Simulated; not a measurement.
**LiTlSe₂: Wannier-function calculation**

The run: Wannier-function calculation of LiTlSe₂ (P3m1, 4 atoms in the cell). Method and program: maximally localised Wannier functions of r2SCAN bands, plane waves, PAW, no spin polarisation.

The structure was built on a prototype by a generator; it need not be a known phase. The geometry comes from this level: r2SCAN. It belongs to a series of runs on one base structure; here: anion p. Figures and captions count atoms from 1; the log counts them from 0 in places.

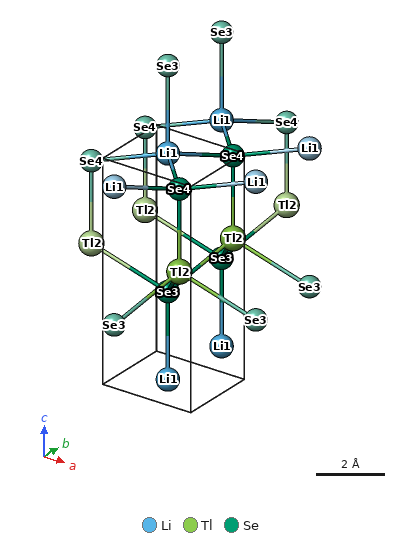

*The input geometry (ball-and-stick view of the cell of the calculation, repeated 1 × 2 × 1, seen slightly off an axis; neighbours outside the cell are drawn fainter; atoms are numbered from 1 in the order of the input). An atom can appear more than once, as a periodic image.*

## Results in brief

```tsv
quantity	value
outcome	converged
space group (tolerance 0.01 Å)	P3m1 (156)
electrons treated	48
free energy	−22622.7276 eV
total spread of the Wannier functions	16.098 Å²
Fermi energy	4.751 eV
band gap	none (metallic)
hardware	4 threads of Arm Neoverse V2, 24 GiB of memory available, shared host
wall time	13 s (CPU time 50 s)
peak memory	0.68 GiB
```

## Remarks

Spin–orbit coupling is left out, which matters for Tl.

## Input
```yaml
crystal:
  lattice:
    - [4.2642422493, 0.0, 0.0]
    - [-2.1321211246, 3.6929421158, 0.0]
    - [0.0, 0.0, 6.9644849328]
  atoms:
    - { symbol: Li, position: [0.3333333333, 0.6666666667, -0.0349889154] }
    - { symbol: Tl, position: [0.6666666667, 0.3333333333, 0.5329213938] }
    - { symbol: Se, position: [0.3333333333, 0.6666666667, 0.3537456171] }
    - { symbol: Se, position: [0.6666666667, 0.3333333333, 0.8983219045] }
kpoints:
  mp_grid: { grid: [6, 6, 4] }
  band_path:
    path:
      - [[0.0, 0.0, 0.0], [0.5, 4.988588658083e-17, -6.551396086837e-19], [0.3333333333333, 0.3333333333333, -1.310279217367e-18], [0.0, 0.0, 0.0], [-9.455149047776e-52, -1.9032220806e-35, 0.5], [0.5, 4.970119632021e-17, 0.5], [0.3333333333333, 0.3333333333333, 0.5], [-9.455149047776e-52, -1.9032220806e-35, 0.5]]
      - [[0.5, 4.970119632021e-17, 0.5], [0.5, 4.988588658083e-17, -6.551396086837e-19]]
      - [[0.3333333333333, 0.3333333333333, 0.5], [0.3333333333333, 0.3333333333333, -1.310279217367e-18]]
    npoints: 10
hamiltonian:
  xc: r2scan
scf:
  occupations: { method: fermi_dirac, width: 0.02 }
  n_extra_bands: 6
output:
  forces: false
  stress: false
  eigenvalues: true
  wannier:
    kmesh: [6, 6, 2]
    projections: [{ species: Se, l: p, shell: 4 }]
    minimise: true
    write_hr: true
    conv_tol: 1.0e-08
    max_iter: 3000
  write_density: true
  write_potential: true
  elf: true
  volumetric_format: npy
```

## File wannier.win
```
! dft wannier90 interface
! projections by site (counted from 0) and shell: 2 4P, 3 4P
! states of the run's bands (counted from 1): 19-19, combinations of 20-25
! their least projectability: 0.5314
num_bands = 6
num_wann  = 6
num_iter  = 2000
conv_tol = 1e-8
conv_window = 5
guiding_centres = true
shell_list = 2 1
write_hr = true

begin unit_cell_cart
Ang
        4.264242249308836  -2.8867573879401133e-11                      0.0
       -2.132121124629418       3.6929421158067814                      0.0
                      0.0                      0.0             6.9644849328
end unit_cell_cart

begin atoms_frac
Li       0.33333333333333326       0.6666666666666666            -0.0349889154
Tl        0.6666666666666666       0.3333333333333333             0.5329213938
Se       0.33333333333333326       0.6666666666666666             0.3537456171
Se        0.6666666666666666       0.3333333333333333             0.8983219045
end atoms_frac

mp_grid = 6 6 2
```

Launch command:
```bash
dft run input.yaml --threads 4 --pin off --max-ram 3686MiB --backend cpu --events-out ev --progress --plain --runs-dir out
```

## The program's output
```
scf.n_extra_bands = 6 over 24 filled bands (N_el = 48.0): the run solves 30 bands
Engine: dft, aarch64-unknown-linux-gnu
Pseudopotentials: kind: paw
Pseudopotential: Li, paw, valence charge 3, recommended cutoff 500 eV (meta_gga), Li.paw
Pseudopotential: Tl, paw, valence charge 13, recommended cutoff 500 eV (meta_gga), Tl.paw
Pseudopotential: Se, paw, valence charge 16, recommended cutoff 500 eV (meta_gga), Se.paw
Functional definition: r2SCAN
  parameter k0 = 0.174
  parameter k1 = 0.065
  parameter a1 = 4.9479
  exchange = r2scan_x(k0 = k0, k1 = k1, a1 = a1)
  correlation = r2scan_c
Crystal: 4 atoms, lattice volume = 109.674 Å³
Basis set: ecut = 500 eV, 2779 PW (Γ), exchange–correlation on 128×128×216 points (64 copies of the dense FFT grid, shifted against one another)
Bands: 30, of which v1, the nominal top of the filled ones, is band 24 counted from 1 (23 counted from 0)
Symmetry: 6 space group operations
Space group: P3m1 (ITA 156), of the structure as read, at distance tolerance 4.8e-5 Å
k-points: 24 of 144 (time reversal used)
Non-local potential: Li, projectors of the file, l = 0: 3, l = 1: 2, l = 2: 1
Non-local potential: Tl, projectors of the file, l = 0: 2, l = 1: 2, l = 2: 2, l = 3: 1
Non-local potential: Se, projectors of the file, l = 0: 2, l = 1: 2, l = 2: 3, l = 3: 1
PAW form: soft (Blöchl's): semilocal exchange-correlation on the pseudo side does not see the compensation charge
PAW frozen core: Tl, regenerated for the run's functional (the file was generated under x = pbe(κ = 0.804, μ = 0.2195149727645171), c = pbe(β = 0.06672455060314922))
PAW frozen core: Se, regenerated for the run's functional (the file was generated under x = pbe(κ = 0.804, μ = 0.2195149727645171), c = pbe(β = 0.06672455060314922))
PAW one-centre angular grid: Li, 302 points (default); XC on 327 of its mesh's 2665 points in the sphere
PAW one-centre angular grid: Tl, 590 points (default); XC on 160 Gauss nodes
PAW one-centre angular grid: Se, 590 points (default); XC on 160 Gauss nodes
Initial density: superposition of atomic densities (neutral atoms: chi_scale 0, normalization atom), corrected by the library's trained network
Initial wavefunctions: pseudopotential atomic-orbital guess
Functional: x = r2scan, c = r2scan; τ floored in thin density (d = 2e-4 eV/Å³)
SCF iter   1: F=—  HF=-22622.711249 eV  |F-HF|=—  |Δ(HF+E_count)|=         —  Δρ=6.09e-3  dr2=4.45e-2  dr2_τ=2.73e-2  ethr=1.77e-3  ⟨swp⟩=6.4  Hψ=3228  notcnv=0
preconditioner: auto → Resta (q_TF=auto, 2.377 Å⁻¹)  ε∞=2.9  [insulator: Δε(μ)=0.063 eV  Ē_g=12.948 eV  σ=0.020 eV  W_gap=0.64  n_scr=22 (ndim 8)  ℏωp=18.1 eV  f_vac=0.118  D(μ)=0.28/eV (n_scr^D=0)  ε∞_Penn≈2.9]
SCF iter   2: F=—  HF=-22622.728493 eV  |F-HF|=—  |Δ(HF+E_count)|=   1.72e-2  Δρ=2.64e-3  dr2=6.99e-3  dr2_τ=4.54e-4  ethr=9.28e-5  ⟨swp⟩=2.5  Hψ=1318  notcnv=0  defer=38
preconditioner: auto → LDOS  [insulator: Δε(μ)=0.818 eV  Ē_g=12.903 eV  σ=0.020 eV  W_gap=0.65  n_scr=22 (ndim 8)  ℏωp=18.1 eV  f_vac=0.119  D(μ)=0.50/eV (n_scr^D=2)  ε∞_Penn≈3.0  β→1.0]
SCF iter   3: F=—  HF=-22622.727951 eV  |F-HF|=—  |Δ(HF+E_count)|=   5.42e-4  Δρ=5.54e-4  dr2=6.68e-4  dr2_τ=4.12e-5  ethr=1.46e-5  ⟨swp⟩=2.0  Hψ=1244  notcnv=0  defer=38
SCF iter   4: F=—  HF=-22622.727553 eV  |F-HF|=—  |Δ(HF+E_count)|=   3.99e-4  Δρ=1.79e-4  dr2=5.57e-5  dr2_τ=6.11e-6  ethr=1.39e-6  ⟨swp⟩=2.0  Hψ=1363  notcnv=0  defer=38
SCF iter   5: F=—  HF=-22622.727551 eV  |F-HF|=—  |Δ(HF+E_count)|=   1.76e-6  Δρ=6.72e-5  dr2=1.34e-5  dr2_τ=4.15e-7  ethr=1.16e-7  ⟨swp⟩=2.1  Hψ=987  notcnv=0  defer=38
SCF iter   6: F=—  HF=-22622.727550 eV  |F-HF|=—  |Δ(HF+E_count)|=   5.02e-7  Δρ=2.58e-5  dr2=9.39e-7  dr2_τ=3.84e-8  ethr=2.80e-8  ⟨swp⟩=2.0  Hψ=822  notcnv=0  defer=38
SCF iter   7: F=-22622.727551 eV  HF=-22622.727550 eV  |F-HF|=3.13e-8  |Δ(HF+E_count)|=   2.12e-7  Δρ=7.59e-6  dr2=6.38e-8  dr2_τ=2.54e-9  ethr=2.08e-10  ⟨swp⟩=6.8  Hψ=2686  notcnv=0
SCF 1 converged in 7 iterations: F = -22622.727551 eV  dr2 = 6.38e-8
  greatest PAW one-centre occupation: 1.000 electrons in one spin orbital (limit 2), on the Se atom at site 3 (counted from 0), in its partial waves of l = 2
```

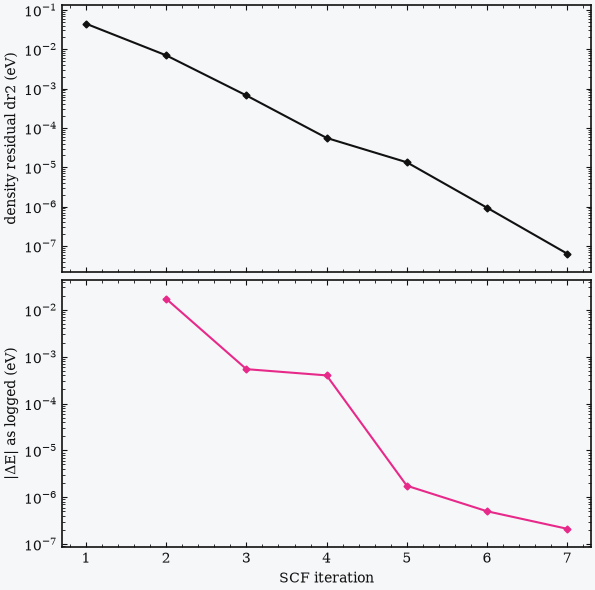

*Convergence of the self-consistent field: density residual dr2 and size of the energy change against the SCF iteration.*

The residual falls at every step.

```
NSCF: frozen V_eff on 93 k-points
NSCF: frozen V_eff on 17 k-points
the Wannier pass solved 17 of the 72 points of its mesh, and has the states at the others by symmetry: states obtained by the crystal's operations at points that were solved too leave a residual of 3.49e-13 eV (read by the count's bands and the next), within 8.33e-6 eV
NSCF: frozen V_eff on 17 k-points
the Wannier pass solved 17 of the 72 points of its mesh, and has the states at the others by symmetry: states obtained by the crystal's operations at points that were solved too leave a residual of 4.50e-13 eV (read by the count's bands and the next), within 8.33e-6 eV
SCF converged after 7 iterations
Free energy (F): -22622.727551 eV
Harris-Foulkes:  -22622.727550 eV  (|F-HF|=3.13e-8)
Internal energy: -22622.726930 eV  (E = F + TS)
E sigma→0 (E₀):  -22622.727240 eV
Entropy (-TS):   -0.000621 eV (-0.155 meV/atom)
Fermi energy:    4.750981 eV
--- Per-component energies (eV) ---
  E_band       = -1002.983270
  E_kinetic    = 596.999595
  E_local      = -6830.255442  (includes V_loc(G=0)·N_el)
  E_nonlocal   = -905.926994
  E_hartree    = 3191.884693
  E_xc         = -422.764138
  E_vxc        = -379.642483  (∫ρ·V_xc dr)
  E_paw        = -14069.892060  (= ΣΔE_a)
  E_vpaw       = 108.748145  (= ΣTr[D̂ρ^β])
  E_aug_tail   = -0.000492  (compensation charges beyond the density's cutoff)
  E_vtau       = 23.318289  (kinetic-family band-sum trace: ∫τ·v_τ [+ j·A + Jᵃ·Aᵃ] dr)
  E_ewald      = -4180.282312
  E_core_change = -2.489780  (= ΣΔE_core)
  E_smearing   = -0.000621  (= −TS)
  E_closure    = -0.000000  (closes the sum)
  Σ components = -22622.727551   (vs F -22622.727551, Δ=0.00e0)
--- Band table (eV; the first three rows and the last of 24) ---
  k-point 0: bands = ["-43.2650", "-43.2650", "-43.2103", "-43.2103", "-43.1921", "-42.1602", "-42.0896", "-42.0896", "-41.9021", "-41.9021", "-41.0420", "-8.6303", "-7.8547", "-6.8281", "-6.8281", "-6.6618", "-6.6618", "-6.0223", "-0.8340", "3.5794", "3.5794", "4.1728", "4.6867", "4.7434", "4.7434", "9.4923", "10.3000", "10.3000", "11.4679", "13.0450"]
  k-point 1: bands = ["-43.2650", "-43.2650", "-43.2103", "-43.2103", "-43.1921", "-42.1602", "-42.0896", "-42.0896", "-41.9021", "-41.9021", "-41.0420", "-8.6138", "-7.8445", "-6.8282", "-6.8282", "-6.6619", "-6.6619", "-6.1023", "-0.5930", "3.2671", "3.6252", "3.6252", "4.6822", "4.6822", "5.5191", "9.6099", "10.2845", "10.2845", "11.1839", "12.8592"]
  k-point 2: bands = ["-43.2650", "-43.2650", "-43.2103", "-43.2103", "-43.1921", "-42.1602", "-42.0896", "-42.0896", "-41.9021", "-41.9021", "-41.0420", "-8.5970", "-7.8332", "-6.8283", "-6.8283", "-6.6621", "-6.6621", "-6.1815", "-0.3124", "2.7084", "3.6768", "3.6768", "4.6153", "4.6153", "5.9724", "9.7463", "10.2725", "10.2725", "10.9558", "12.5467"]
  k-point 23: bands = ["-43.2649", "-43.2649", "-43.2104", "-43.2104", "-43.1921", "-42.1598", "-42.0897", "-42.0896", "-41.9029", "-41.9020", "-41.0409", "-8.4902", "-7.7137", "-6.7937", "-6.6661", "-6.6574", "-6.0096", "-5.9405", "-1.5750", "1.6663", "2.2351", "3.0560", "3.1987", "4.0400", "6.5773", "9.4508", "9.5290", "11.2659", "12.0576", "13.7071"]
Wannier search: line search 1 of at most 3000: gauge-dependent spread (as the search counts it) 0.7719776 Å², largest recent change 2.0e-1 Å² and fall left 1.2e-3 Å² against conv_tol 1.0e-8 Å², 0 stops escaped
```

## File rho_z.tsv
```
# z_ang	rho[e/angstrom^3]
# format = dft-planar-average/11
# lattice	4.264242249	-0.000000000	0.000000000
# lattice	-2.132121125	3.692942116	0.000000000
# lattice	0.000000000	0.000000000	6.964484933
# sites	4
# site	3	0.000000000	2.461961411	-0.243679774
# site	81	2.132121125	1.230980705	3.711523017
# site	34	0.000000000	2.461961411	2.463656020
# site	34	2.132121125	1.230980705	6.256349369
0.000000	3.125277e-1
0.128972	1.948044e-1
0.257944	1.196700e-1
0.386916	7.974746e-2
0.515888	5.861985e-2
0.644860	4.610438e-2
0.773832	3.983722e-2
0.902804	3.859143e-2
1.031776	4.204425e-2
1.160747	5.027533e-2
1.289719	6.392242e-2
1.418691	8.388524e-2
1.547663	1.109822e-1
1.676635	1.466094e-1
1.805607	2.017681e-1
1.934579	3.013259e-1
2.063551	4.839420e-1
2.192523	7.731173e-1
2.321495	1.098089e0
2.450467	1.277305e0
2.579439	1.185541e0
2.708411	9.130492e-1
2.837383	6.533161e-1
2.966355	5.104955e-1
3.095327	4.784323e-1
3.224299	5.159224e-1
3.353271	5.857189e-1
3.482242	6.565386e-1
3.611214	7.018067e-1
3.740186	6.994707e-1
3.869158	6.434605e-1
3.998130	5.477729e-1
4.127102	4.347163e-1
4.256074	3.245231e-1
4.385046	2.322139e-1
4.514018	1.657101e-1
4.642990	1.240328e-1
4.771962	1.012629e-1
4.900934	9.201697e-2
5.029906	9.297036e-2
5.158878	1.021553e-1
5.287850	1.192187e-1
5.416822	1.442073e-1
5.545794	1.844137e-1
5.674766	2.602101e-1
5.803737	4.052053e-1
5.932709	6.552876e-1
6.061681	9.849309e-1
6.190653	1.250782e0
6.319625	1.289663e0
6.448597	1.105488e0
6.577569	8.514187e-1
6.706541	6.360589e-1
6.835513	4.625152e-1
```

## File v_z.tsv
```
# z_ang	v_es[eV]	v_tot[eV]
# format = dft-planar-average/11
# xc	r2scan
# density_cutoff_ev	2000
# datasets	Li=:simpson_from_first_knot:soft	Tl=:simpson_from_first_knot:soft:shift=0	Se=:simpson_from_first_knot:soft:shift=0
# lattice	4.264242249	-0.000000000	0.000000000
# lattice	-2.132121125	3.692942116	0.000000000
# lattice	0.000000000	0.000000000	6.964484933
# sites	4
# site	3	0.000000000	2.461961411	-0.243679774
# site	81	2.132121125	1.230980705	3.711523017
# site	34	0.000000000	2.461961411	2.463656020
# site	34	2.132121125	1.230980705	6.256349369
0.000000	3.703829e0	-5.238404e0
0.128972	5.109083e0	-3.001478e0
0.257944	6.527519e0	-6.664806e-1
0.386916	7.630288e0	1.104165e0
0.515888	8.358800e0	2.407639e0
0.644860	8.806638e0	3.394642e0
0.773832	9.115803e0	4.173146e0
0.902804	9.314726e0	4.284443e0
1.031776	9.394113e0	4.058519e0
1.160747	9.347248e0	3.716396e0
1.289719	9.146715e0	3.140814e0
1.418691	8.736660e0	2.391742e0
1.547663	7.979968e0	1.050359e0
1.676635	6.917856e0	-5.296753e-1
1.805607	5.869716e0	-2.171321e0
1.934579	5.063283e0	-3.563018e0
2.063551	4.483879e0	-4.672402e0
2.192523	4.022885e0	-5.652486e0
2.321495	3.601629e0	-6.545769e0
2.450467	3.164798e0	-7.382075e0
2.579439	2.660914e0	-8.194665e0
2.708411	2.005393e0	-9.136970e0
2.837383	1.047634e0	-1.033559e1
2.966355	-1.500485e-1	-1.180626e1
3.095327	-1.199374e0	-1.309813e1
3.224299	-1.755005e0	-1.388033e1
3.353271	-1.842209e0	-1.408821e1
3.482242	-1.773892e0	-1.399007e1
3.611214	-1.694360e0	-1.370870e1
3.740186	-1.510705e0	-1.318779e1
3.869158	-1.147442e0	-1.232603e1
3.998130	-5.338078e-1	-1.105090e1
4.127102	4.078064e-1	-9.339899e0
4.256074	1.715320e0	-7.214193e0
4.385046	3.333063e0	-4.834882e0
4.514018	5.039665e0	-2.462631e0
4.642990	6.496301e0	-5.511622e-1
4.771962	7.489106e0	6.780721e-1
4.900934	8.095132e0	1.453823e0
5.029906	8.415457e0	1.735206e0
5.158878	8.451000e0	1.564920e0
5.287850	8.114655e0	8.946460e-1
5.416822	7.352251e0	-3.541519e-1
5.545794	6.420331e0	-1.800457e0
5.674766	5.641143e0	-3.144973e0
5.803737	5.099687e0	-4.150096e0
5.932709	4.710138e0	-5.022003e0
6.061681	4.274478e0	-5.814122e0
6.190653	3.712871e0	-6.599786e0
6.319625	3.124273e0	-7.436751e0
6.448597	2.604113e0	-8.055607e0
6.577569	2.263972e0	-8.218006e0
6.706541	2.245664e0	-7.896484e0
6.835513	2.701306e0	-6.920417e0
```

## File wannier.spreads.toml
```
omega_i_ang2 = 15.568764597015132
omega_d_ang2 = 0.017262473795971893
omega_od_ang2 = 0.5122702935868209
omega_total_ang2 = 16.098297364397926
least_projectability = 0.5314427683361762
b_vectors_match_mmn = true
n_iter = 22
converged = true
rejected_fitted_steps = 0

[[wannier]]
r = [2.132123677661041, 1.2743809299583837, 6.196895935206132]
spread = 2.1559870644795893

[[wannier]]
r = [2.132118668176026, 1.18673736926613, 6.1969081009456595]
spread = 2.156210556963174

[[wannier]]
r = [2.132121107450422, 1.2311301003241673, 5.501869478542031]
spread = 2.920451248321278

[[wannier]]
r = [0.0000000001964257868781962, 2.8749861519431477, 2.6921465943641296]
spread = 2.955208194263486

[[wannier]]
r = [-0.3576860375972626, 2.255450659427399, 2.6921435092608355]
spread = 2.9552201494425123

[[wannier]]
r = [0.357686037111285, 2.2554506595807124, 2.692143508864656]
spread = 2.955220150927884

[[curvature_check]]
after_line_search = 12
omega_tilde_before_ang2 = 0.7215651453452175
krylov_steps = 24
lowest_ritz_value_ang2 = -0.7328097298527932
residual_ang2 = 4.613343317779169e-18
settled = true
first_negative_step = 4
curvature_along_ang2 = -0.7328097295462142
angle_rad = 0.8003712119258942
omega_tilde_after_ang2 = 0.5496762348648042
outcome = "escaped"

[[curvature_check]]
after_line_search = 22
omega_tilde_before_ang2 = 0.5295327673827928
krylov_steps = 20
lowest_ritz_value_ang2 = 1.765805471678332e-7
residual_ang2 = 2.38672951947742e-16
settled = true
outcome = "no-negative-curvature"
```

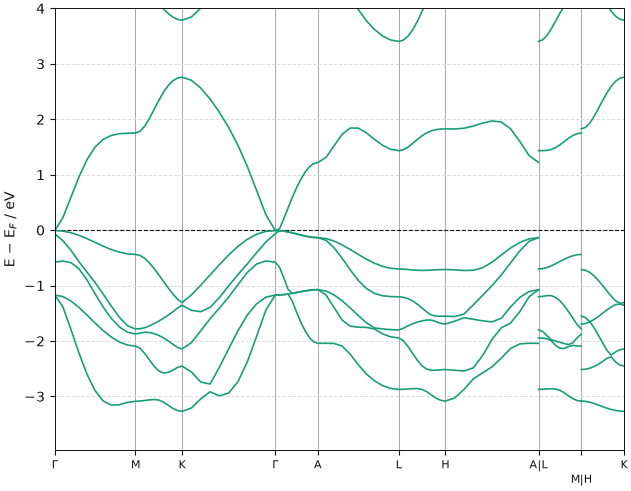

*Band structure along Γ–M–K–Γ–A–L–H–A|L–M|H–K, with energies from the Fermi level.*

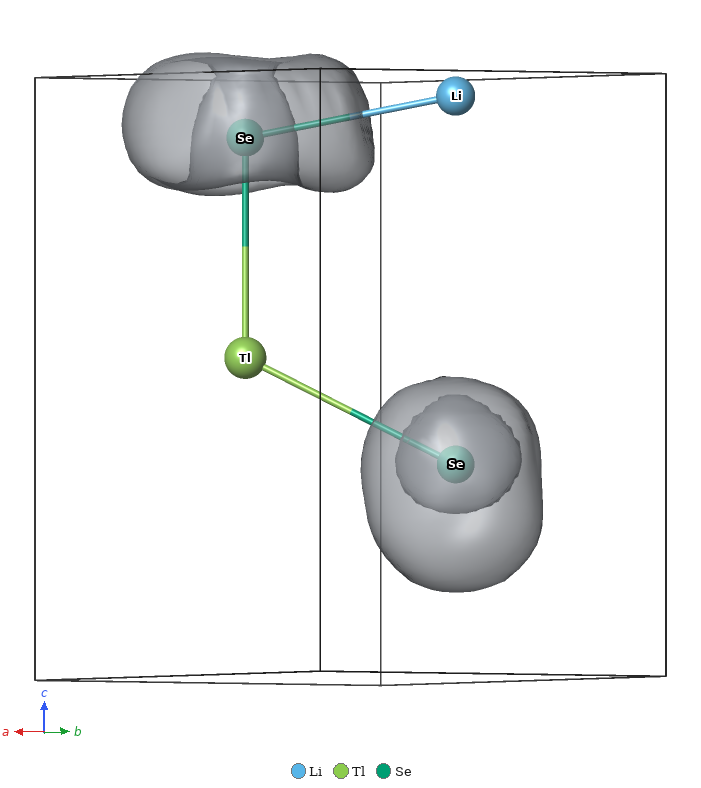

*Isosurface of the electron localisation function at 0.75 (grey), seen at an oblique angle. Only the valence region is drawn (cores and ρ < 0.01 e/Å³ removed). Sticks mark near contacts. The outline is the cell set on symmetry axes.*

Along the contacts the grid gives the following. Li–Se (2.51 Å): the ELF is about 0.85 at the midpoint. Tl–Se (2.54 Å): the ELF is about 0.45 at the midpoint. The fields are those of the smooth PAW valence density.

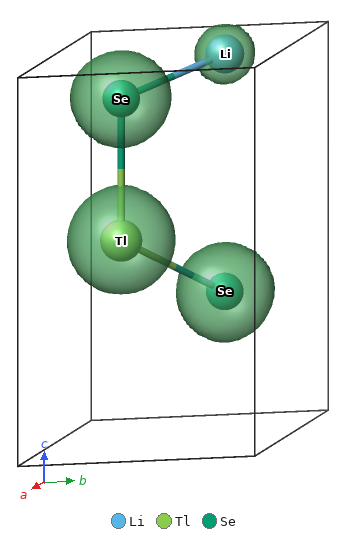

*Isosurface of the valence charge density (pseudo) at 0.8 e/Å³ (green), seen slightly off an axis. Sticks mark near contacts. The outline is the cell set on symmetry axes.*

At this value the density breaks into separate islands; it holds about 70 % of the electrons treated as valence (semicore included). It is pinched off along the Li–Se (2.51 Å), Tl–Se (2.54 Å), Li–Se (2.71 Å) and Tl–Se (2.76 Å) contacts. On the grid the lowest density along these lines, outside the cores, is 0.16 e/Å³ (Li–Se, 2.51 Å), 0.51 e/Å³ (Tl–Se, 2.54 Å), 0.09 e/Å³ (Li–Se, 2.71 Å) and 0.35 e/Å³ (Tl–Se, 2.76 Å).
